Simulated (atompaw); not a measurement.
**Dysprosium: generating and testing a PAW (atompaw) potential**

Aim: build the potential from the settings below, then test how well it stands in for the atom: scattering, ghost states and the plane-wave cutoff that it needs.

Program: atompaw 4.2.0.5. Reference atom: PBE, scalar-relativistic, spherical and spin-unpolarised. All values are calculated.

## 1. The design

Typed settings, in words:

* element: dysprosium (Dy, Z = 66)
* type: PAW
* frozen core: [Xe]
* valence charge: 12
* reference configuration: 4f10 5d0 6s2 6p0
* partial waves: 6s (bound): rc 3.00 bohr; 6s channel at 4.65 Ry: rc 3.00 bohr; 6p (bound, empty): rc 3.00 bohr; 6p channel at 0.4 Ry: rc 3.00 bohr; 5d (bound, empty): rc 3.00 bohr; 5d channel at 0.65 Ry: rc 3.00 bohr; 4f (bound): rc 1.60 bohr; 4f channel at 2.85 Ry: rc 1.60 bohr
* local potential: bessel scheme, radius 2.55 bohr
* core correction: smooth core density matched at 2.45 bohr
* augmentation charge: gaussian compensation charge, radius 2.55 bohr; PAW radius 3.00 bohr; waves and projectors: custom polynom2 7 10 vanderbiltortho

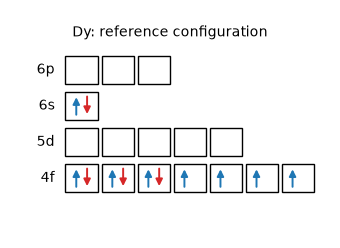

The outer shells as boxes. The arrows follow Hund's rule for the drawing; the calculation itself is spin-unpolarised.

An earlier all-electron run gives the scale for the radii.

All-electron outer shells of the reference configuration (PBE, scalar-relativistic, ld1.x):

```json
{"shell": "5s", "level (eV)": "-48.92", "outermost node (bohr)": "0.63", "outermost maximum (bohr)": "1.16"}
{"shell": "5p", "level (eV)": "-25.35", "outermost node (bohr)": "0.67", "outermost maximum (bohr)": "1.33"}
{"shell": "6s", "level (eV)": "-3.75", "outermost node (bohr)": "1.57", "outermost maximum (bohr)": "3.48"}
{"shell": "4f", "level (eV)": "-3.11", "outermost node (bohr)": "–", "outermost maximum (bohr)": "0.54"}
{"shell": "5d", "level (eV)": "-1.17", "outermost node (bohr)": "0.76", "outermost maximum (bohr)": "2.11"}
{"shell": "6p", "level (eV)": "-1.16", "outermost node (bohr)": "1.93", "outermost maximum (bohr)": "4.82"}
```

## 2. Generation

Dy.input reads:

```
Dy 66
GGA-PBE scalarrelativistic loggrid 2001 logderivrange -2 5 176
6 6 5 4 0 0
6 1 0
5 2 0
4 3 10
0 0 0
c
c
c
c
c
v
c
c
c
c
v
c
c
v
v
3
3.00 2.55 2.55 2.45
y
4.65
n
y
0.4
n
y
0.65
n
y
2.85
n
custom polynom2 7 10 vanderbiltortho gaussian
bessel
3.00
3.00
3.00
3.00
3.00
3.00
1.60
1.60
PWSCFOUT
UPFDX 0.0125d0 UPFXMIN -7.d0 UPFZMESH 66.d0
END
```

Run with:

```sh
$ atompaw < Dy.input > Dy.log
```

The output, the file Dy (summary file):

```text
 Completed calculations for Dy (AE)

 Exchange-correlation type: GGA, Perdew-Burke-Ernzerhof

 Radial integration grid is logarithmic 
 r0 =   1.0276580E-04 h =   6.7825429E-03   n =      2001 rmax =   8.0000000E+01

 Scalar relativistic calculation

 AEatom converged in  86 iterations
   nz     =  66.00
   delta  =       9.365234766068E-15

 All Electron Orbital energies:         
  n  l      occupancy      energy
  1  0      2.0000000E+00 -3.9441478E+03
  2  0      2.0000000E+00 -6.5678757E+02
  3  0      2.0000000E+00 -1.4619446E+02
  4  0      2.0000000E+00 -2.8915532E+01
  5  0      2.0000000E+00 -3.5955995E+00
  6  0      2.0000000E+00 -2.7539722E-01
  2  1      6.0000000E+00 -5.8270967E+02
  3  1      6.0000000E+00 -1.2345786E+02
  4  1      6.0000000E+00 -2.1432315E+01
  5  1      6.0000000E+00 -1.8632635E+00
  6  1      0.0000000E+00 -8.5238160E-02
  3  2      1.0000000E+01 -9.4241805E+01
  4  2      1.0000000E+01 -1.1246450E+01
  5  2      0.0000000E+00 -8.6125682E-02
  4  3      1.0000000E+01 -2.2863696E-01

 Total energy
   Total                    :   -24314.51024561365193

 ---
 Completed calculations for Dy (SC)

 Exchange-correlation type: GGA, Perdew-Burke-Ernzerhof

 Radial integration grid is logarithmic 
 r0 =   1.0276580E-04 h =   6.7825429E-03   n =      2001 rmax =   8.0000000E+01

 Scalar relativistic calculation

 SCatom converged in   6 iterations
   nz     =  66.00
   delta  =       1.545594531961E-15

 Valence Electron Orbital energies:         
  n  l      occupancy      energy
   6  0      2.0000000E+00 -2.7539722E-01
   6  1      0.0000000E+00 -8.5238160E-02
   5  2      0.0000000E+00 -8.6125681E-02
   4  3      1.0000000E+01 -2.2863696E-01

 Total energy
   Total                    :   -24314.51024561034137
   Valence                  :     -611.15936173496334

 PAW parameters: 
       lmax =            3
         rc =    3.0018924647753131     
        irc =         1517
   rc_shape =    2.5509244666442874     
    rc_vloc =    2.5509244666442874     
    rc_core =    2.4658626979849458     
   Vloc: truncated form - Vps(r)=A.sin(qr)/r for r<rc
   Projector type: improved polynomial pseudization + Vanderbilt ortho.
   Gaussian compensation charge shape with gausstol =   1.0000E-04

 Number of basis functions     8
 No.   n  nodes  l      Energy         Cp coeff         Occ
  1    6    5    0   -0.2753972E+00  0.5931466E+01  0.2000000E+01
  2  999    6    0    0.4650000E+01  0.3712175E+00  0.0000000E+00
  3    6    4    1   -0.8523816E-01  0.1980619E+04  0.0000000E+00
  4  999    5    1    0.4000000E+00  0.1224878E+03  0.0000000E+00
  5    5    2    2   -0.8612568E-01 -0.5759393E+02  0.0000000E+00
  6  999    3    2    0.6500000E+00 -0.1410043E-01  0.0000000E+00
  7    4    0    3   -0.2286370E+00 -0.1559281E+01  0.1000000E+02
  8  999    1    3    0.2850000E+01 -0.8309670E+00  0.0000000E+00

 Eigenvalues of overlap operator (in the basis of projectors):
    1        3.17889946E-03
    2        3.32783133E-01
    3        1.14828082E+00
    4        1.80627297E+00
    5        7.47678264E+00
    6        8.89061021E+02
    7        3.56257853E+03
    8        5.44091761E+04

 Orbital leakage outside PAW augmentation regions
   orb  is_core?  %out_of_sphere
   1 0    T           0.00
   2 0    T           0.00
   3 0    T           0.00
   4 0    T           0.00
   5 0    T           0.25
   6 0    F          77.19
   2 1    T           0.00
   3 1    T           0.00
   4 1    T           0.00
   5 1    T           1.84
   6 1    F          94.42
   3 2    T           0.00
   4 2    T           0.00
   5 2    F          51.83
   4 3    F           0.95

 Summary of PAW energies
   Total valence energy     :   -611.15930927655211
   Smooth energy            :     29.25125462749103
   One center               :   -640.41056390404310
   Smooth kinetic           :     14.26053155036502
   Vloc energy              :      3.45341524403718
   Smooth exch-corr         :     -5.62329728211912
   One-center xc            :   -520.36283789247534
```

Wall time 41 s (1 thread, shared host).

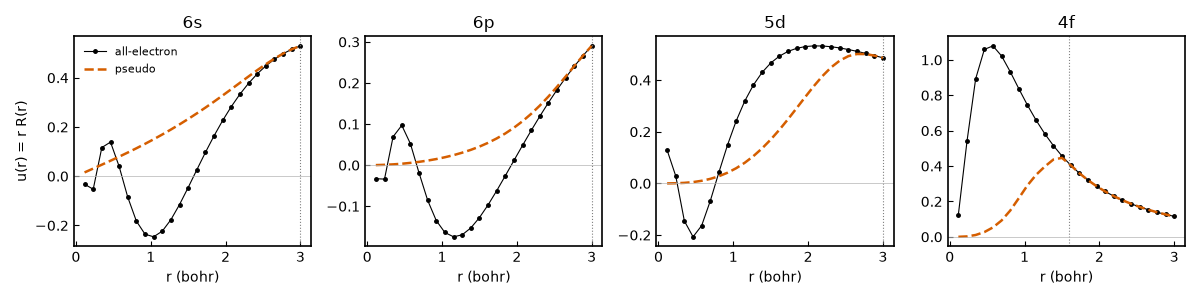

Bound waves of the atom and their pseudo partners (6s, 6p, 5d, 4f), with the matching radii dotted. The curves join 26 sampled radii, too few to resolve the innermost nodes.

## 3. Does it scatter like the atom?

Taken from the files of the generation run. The phase is arctan(r·u′/u) with u = r·R, unwrapped, with energies in Ry. A pole is an energy at which the radial function vanishes at the test radius. The pseudo phase is shifted by a multiple of π to meet the all-electron one at the reference energy. Levels narrower than the energy grid can be missing from the poles. The last column is the largest difference on the grid between −1 and +1 Ry.

| channel | radius (bohr) | reference (Ry) | poles AE | poles PS | window around the reference with phases within 0.05 rad (Ry) | largest difference near zero (rad) |
| --- | --- | --- | --- | --- | --- | --- |
| s | 3.00 | -0.28 | 2.13 | 2.02, 4.46 | below 4.4 | 0.013 |
| p | 3.00 | -0.09 | -1.75, 3.41 | -1.27, 3.94 | -1.1 to 4.2 | 0.006 |
| d | 3.00 | -0.09 | 0.65 | 0.65 | below 2.2 | 0.001 |
| f | 3.00 | -0.23 | -0.20, 3.35 | -0.20, 3.37 | below 1.2 | 0.026 |

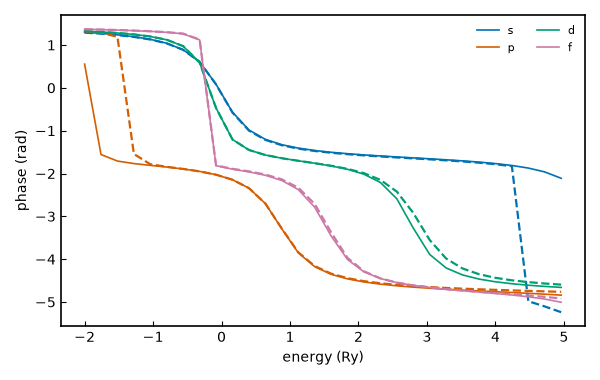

All-electron (solid) and pseudo (dashed) phases against energy.

## 4. Cutoff and ghost test in a Bessel basis

This step uses the generator's waves and projectors in a separate script. Basis: spherical Bessel functions vanishing at 20 bohr, q² up to the cutoff; potential fixed at the reference.

All-electron valence levels (Ry): 6s -0.2754, 6p -0.0852, 5d -0.0861, 4f -0.2286. The lowest levels of each channel (Ry) by cutoff; the last column sums, over occupied levels, occupation times the distance from the level at 400 Ry. A positive value at high cutoff is not a bound level.

```csv
cutoff (Ry),s #1,p #1,p #2,d #1,f #1,Σ f·Δε (mRy)
8,-0.2752,-1.3155,-0.0848,-0.0762,0.0948,3230.3
15,-0.2753,-1.3214,-0.0851,-0.0844,0.0947,3229.8
25,-0.2754,-1.3224,-0.0852,-0.0858,-0.2039,243.6
40,-0.2754,-1.3227,-0.0852,-0.0860,-0.2141,141.4
55,-0.2754,-1.3228,-0.0852,-0.0861,-0.2178,104.6
90,-0.2754,-1.3228,-0.0852,-0.0861,-0.2206,76.4
120,-0.2754,-1.3228,-0.0852,-0.0861,-0.2217,66.0
180,-0.2754,-1.3228,-0.0852,-0.0861,-0.2253,29.3
260,-0.2754,-1.3228,-0.0852,-0.0861,-0.2271,11.2
300,-0.2754,-1.3228,-0.0852,-0.0861,-0.2277,5.1
400,-0.2754,-1.3228,-0.0852,-0.0861,-0.2283,0.0
```

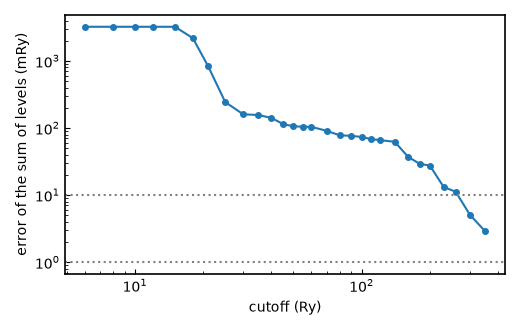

Occupation-weighted error of the valence levels against the cutoff; the dotted lines mark 10 and 1 mRy.

The sum stays within 10 mRy from 300 Ry and within 1 mRy only somewhere over 300 Ry. The sum leaves out empty levels, which can need more. Ghost test: ghost state, bound below the all-electron valence or empty levels of the same l: p at -18.0 eV.

## 5. Results

```
                                                quantity                              value
               cutoffs for 10 and 1 mRy, occupied levels             300 Ry and over 300 Ry
                                            bound ghosts                     p at -18.00 eV
largest phase difference near zero energy, channels read                          0.026 rad
         lowest eigenvalue of the overlap (Bessel basis)                          0.798 (p)
        share of valence orbitals outside the PAW sphere  6s 77 %, 6p 94 %, 5d 52 %, 4f 1 %
                                                UPF file                            written
```

**Reading.** It has a bound ghost (p), a state that the atom doesn't have, and that rules the file out. It counts as very hard, with 300 Ry needed at the looser tolerance. The tighter tolerance needs over 300 Ry, and converged work needs a cutoff nearer that. The slowest occupied level is 4f: taken alone it needs 300 Ry to come within 1 mRy, against 6 Ry or less for 6s. Near zero energy the phases of the channels with partial waves agree within 0.026 rad.
